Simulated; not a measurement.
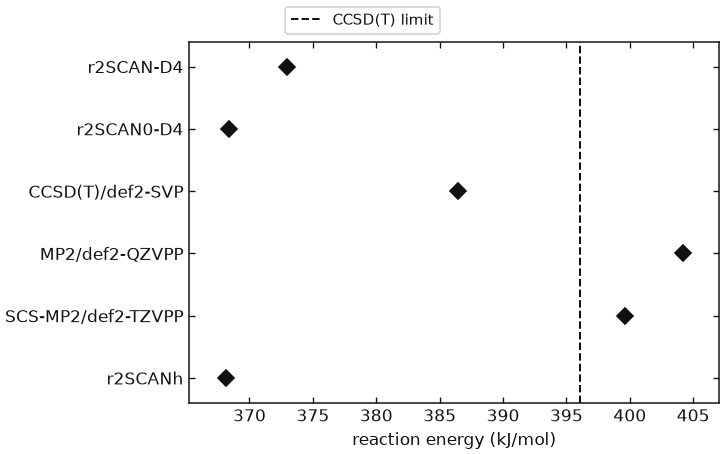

Electronic reaction energy of CH₈ClNSi₂ (CN([SiH3])[SiH2]Cl) → CH₂ ([CH2]) [triplet] + Si₂NH₆Cl ([SiH3]N[SiH2]Cl) (SMILES in brackets) at several levels (functionals in def2-TZVPP unless a basis is named), isolated molecules at PBE0-D4 triple-zeta geometries, minima by their frequencies, no zero-point or thermal terms. The line is frozen-core CCSD(T) at the basis limit (MP2 extrapolated from triple and quadruple zeta, plus CCSD(T) less MP2 in a smaller set). No dispersion term is added to r2SCANh. The distance of CCSD(T)/def2-SVP, MP2/def2-QZVPP and SCS-MP2/def2-TZVPP to the limit includes basis error. The limit lies 9.6 kJ/mol from CCSD(T)/def2-TZVPP, so the line itself is uncertain by a part of that.

Q: What range do the values span, the line included?

A: From 368.1 kJ/mol (r2SCANh) to 404.2 kJ/mol (MP2/def2-QZVPP).

Q: What do zero-point energy and temperature add?

A: Zero-point change −28.7 kJ/mol; at 298.15 K and 1 bar the CCSD(T) limit plus thermal terms gives an enthalpy of reaction of 373.5 and a free energy of 324.4 kJ/mol (harmonic PBE0-D4 modes, ideal gas).

Known limits of this run: one conformer of each flexible molecule; other spin states of the triplet species weren't compared here.
